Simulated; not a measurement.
Run report: NO3 (charge −1), frequency calculation

NO3 (nitrate), charge −1, SMILES O=[N+]([O-])[O-], computed with r2SCAN/cc-pVDZ, RKS.

The geometry was optimised with r2SCAN/cc-pVDZ. Figures and captions count atoms from 1; the log counts them from 0 in places.

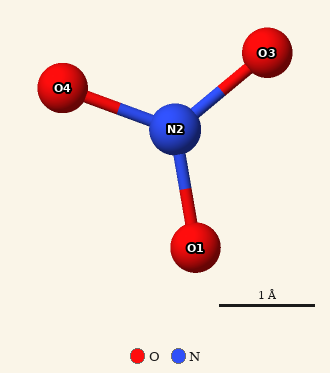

**Figure 1.** The structure as given in the input (ball-and-stick view, seen on its broad side; atoms are numbered from 1 in the order of the input).

Input file:
```yaml
crystal:
  periodic: [false, false, false]
  atoms:
    - {symbol: O, position_ang: [0.300267, 0.530657, 1.105321]}
    - {symbol: N, position_ang: [0.000000, 0.000002, -0.000002]}
    - {symbol: O, position_ang: [0.476384, -1.127426, -0.308971]}
    - {symbol: O, position_ang: [-0.776642, 0.596777, -0.796357]}
basis:
  gaussian:
    orbitals: cc-pVDZ
    fitting:
      mean_field: def2-universal-jkfit
total_charge: -1
hamiltonian:
  xc: {name: r2SCAN}
accuracy: medium
phonons: {}
```

Command:
```bash
dft run run.yaml --threads 1 --pin off --max-ram 3480MiB --events-out events.jsonl --progress --plain --runs-dir runs
```

What the program printed:
```
Functional definition: r2SCAN
  name "r2SCAN"
  parameter k0 = 0.174
  parameter k1 = 0.065
  parameter a1 = 4.9479
  exchange = r2scan_x(k0 = k0, k1 = k1, a1 = a1)
  correlation = r2scan_c
308 factors; integrals over basis functions are off by at most 8.9e-2 eV
mean field evaluation 1: about -7619.3746 eV, gradient 6.1e1 eV
mean field evaluation 2: about -7600.0142 eV, gradient 1.3e2 eV
mean field evaluation 4: about -7625.7361 eV, gradient 1.2e0 eV
mean field evaluation 8: about -7625.7443 eV, gradient 2.2e-2 eV
mean field -7625.74426660 eV, -280.2409328823 hartree, gradient 5.3e-5 eV, S^2 0.000000; 0 other end points of the search recorded, 0 dependent functions left out
the calculation of the forces begins
reference -7625.74426897 eV, -280.2409329694 hartree; 16, 16 occupied and 40, 40 virtual orbitals, 308 factors
these checks for a lower state are left out or cut short: stability, starts, cluster_reference, orbital_swaps, neighbouring_geometries, increment
308 factors; integrals over basis functions are off by at most 8.9e-2 eV
mean field evaluation 16: about -7625.7441 eV, gradient 1.7e-1 eV
mean field -7625.74419557 eV, -280.2409302723 hartree, gradient 1.9e-6 eV, S^2 0.000000; 0 other end points of the search recorded, 0 dependent functions left out
the calculation of the forces begins
reference -7625.74419794 eV, -280.2409303594 hartree; 16, 16 occupied and 40, 40 virtual orbitals, 308 factors
these checks for a lower state are left out or cut short: stability, starts, cluster_reference, orbital_swaps, neighbouring_geometries, increment
308 factors; integrals over basis functions are off by at most 8.9e-2 eV
mean field -7625.74419552 eV, -280.2409302702 hartree, gradient 1.2e-6 eV, S^2 0.000000; 0 other end points of the search recorded, 0 dependent functions left out
the calculation of the forces begins
reference -7625.74419789 eV, -280.2409303573 hartree; 16, 16 occupied and 40, 40 virtual orbitals, 308 factors
these checks for a lower state are left out or cut short: stability, starts, cluster_reference, orbital_swaps, neighbouring_geometries, increment
308 factors; integrals over basis functions are off by at most 8.9e-2 eV
mean field evaluation 32: about -7625.7441 eV, gradient 9.4e-7 eV
mean field -7625.74407418 eV, -280.2409258112 hartree, gradient 9.5e-7 eV, S^2 0.000000; 0 other end points of the search recorded, 0 dependent functions left out
the calculation of the forces begins
reference -7625.74407655 eV, -280.2409258983 hartree; 16, 16 occupied and 40, 40 virtual orbitals, 308 factors
these checks for a lower state are left out or cut short: stability, starts, cluster_reference, orbital_swaps, neighbouring_geometries, increment
308 factors; integrals over basis functions are off by at most 8.9e-2 eV
mean field -7625.74407290 eV, -280.2409257640 hartree, gradient 9.6e-7 eV, S^2 0.000000; 0 other end points of the search recorded, 0 dependent functions left out
the calculation of the forces begins
reference -7625.74407527 eV, -280.2409258511 hartree; 16, 16 occupied and 40, 40 virtual orbitals, 308 factors
these checks for a lower state are left out or cut short: stability, starts, cluster_reference, orbital_swaps, neighbouring_geometries, increment
308 factors; integrals over basis functions are off by at most 8.9e-2 eV
mean field -7625.74411389 eV, -280.2409272704 hartree, gradient 9.9e-7 eV, S^2 0.000000; 0 other end points of the search recorded, 0 dependent functions left out
the calculation of the forces begins
reference -7625.74411626 eV, -280.2409273575 hartree; 16, 16 occupied and 40, 40 virtual orbitals, 308 factors
these checks for a lower state are left out or cut short: stability, starts, cluster_reference, orbital_swaps, neighbouring_geometries, increment
308 factors; integrals over basis functions are off by at most 8.9e-2 eV
mean field -7625.74411264 eV, -280.2409272246 hartree, gradient 9.6e-7 eV, S^2 0.000000; 0 other end points of the search recorded, 0 dependent functions left out
the calculation of the forces begins
reference -7625.74411501 eV, -280.2409273117 hartree; 16, 16 occupied and 40, 40 virtual orbitals, 308 factors
these checks for a lower state are left out or cut short: stability, starts, cluster_reference, orbital_swaps, neighbouring_geometries, increment
308 factors; integrals over basis functions are off by at most 8.9e-2 eV
mean field -7625.74423652 eV, -280.2409317769 hartree, gradient 9.3e-7 eV, S^2 0.000000; 0 other end points of the search recorded, 0 dependent functions left out
the calculation of the forces begins
reference -7625.74423889 eV, -280.2409318640 hartree; 16, 16 occupied and 40, 40 virtual orbitals, 308 factors
these checks for a lower state are left out or cut short: stability, starts, cluster_reference, orbital_swaps, neighbouring_geometries, increment
308 factors; integrals over basis functions are off by at most 8.9e-2 eV
mean field evaluation 64: about -7625.7442 eV, gradient 1.4e-1 eV
mean field -7625.74423682 eV, -280.2409317880 hartree, gradient 2.1e-6 eV, S^2 0.000000; 0 other end points of the search recorded, 0 dependent functions left out
the calculation of the forces begins
reference -7625.74423919 eV, -280.2409318751 hartree; 16, 16 occupied and 40, 40 virtual orbitals, 308 factors
Total energy: -7625.74426897 eV, -280.2409329694 hartree
Atom 0 at     0.300267     0.530657     1.105321 Å, force    -0.000009    -0.000016    -0.000032 eV/Å
Atom 1 at     0.000000     0.000002    -0.000002 Å, force     0.000024     0.000042     0.000088 eV/Å
Atom 2 at     0.476384    -1.127426    -0.308971 Å, force    -0.000074     0.000079    -0.000054 eV/Å
Atom 3 at    -0.776642     0.596777    -0.796357 Å, force     0.000059    -0.000105    -0.000002 eV/Å
Dipole moment:    -0.000001    -0.000001    -0.000002 e Å
Vibrations: 715.68 715.70 843.45 1065.81 1449.88 1450.02 cm⁻¹, zero-point energy 0.386863 eV
```

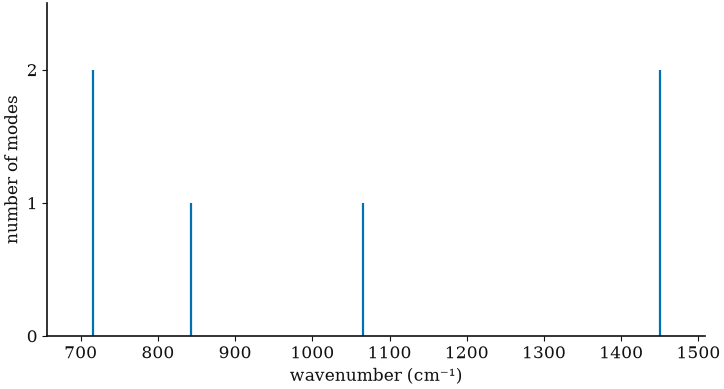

**Figure 2.** Harmonic vibrational wavenumbers from the force constants; neighbouring modes closer than 3 cm⁻¹ are counted in one stick. 6 modes from 716 to 1450 cm⁻¹, none imaginary.

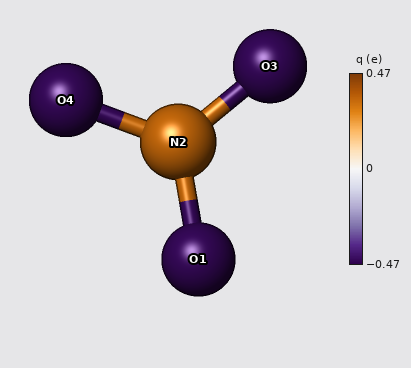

**Figure 3.** Mulliken charges, as the colour of each atom (ball-and-stick view, seen on its broad side; atoms are numbered from 1 in the order of the input). By element: O −0.45 and N +0.34 e.

Key numbers:

| quantity | value |
| --- | --- |
| outcome | converged |
| total energy | −280.240933 hartree |
| basis functions | 56 |
| largest force | 0.000 eV/Å |
| zero-point energy | 0.014217 hartree |
| wavenumbers, lowest and highest | 716 and 1450 cm⁻¹ |
| hardware | 1 thread of Arm Neoverse V1, 24 GiB of memory available, shared host |
| wall time | 10 s |
| peak memory | 0.097 GiB |
